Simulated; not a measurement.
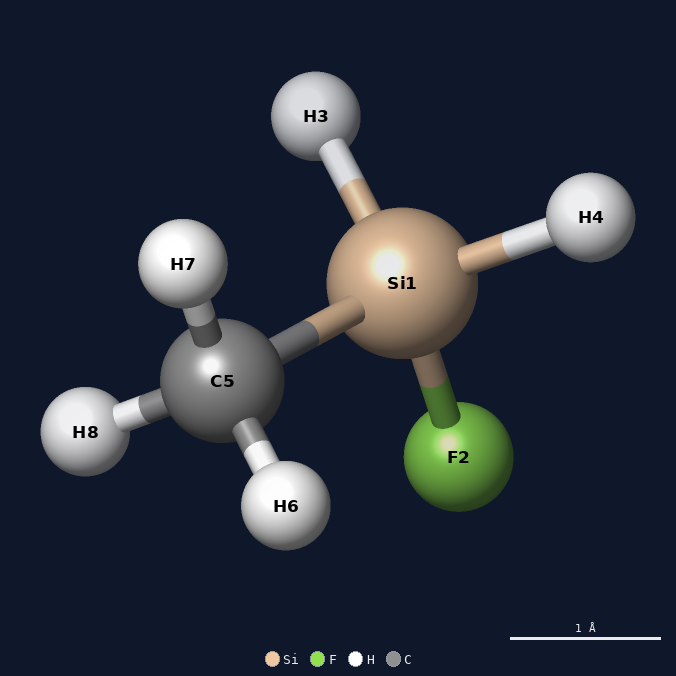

The view is orthographic, and the bar gives the scale. The geometry was computed by an optimisation with PBE0-D4/def2-TZVP.

Give an XYZ file in the frame of the picture: x to the right, y up, z towards the viewer, origin at the mean of the atomic positions.

```xyz
8
CH5FSi
Si   0.57   0.33  -0.57
F    0.94  -0.84  -1.61
H   -0.01   1.45  -1.36
H    1.83   0.77   0.07
C   -0.64  -0.33   0.67
H   -0.22  -1.16   1.23
H   -0.91   0.46   1.38
H   -1.56  -0.67   0.19
```

Cost: the PBE0-D4/def2-TZVP relaxation behind this (8 atoms in its input) needed 13 s of wall time on 2 threads (processor not recorded). The program was a development build.
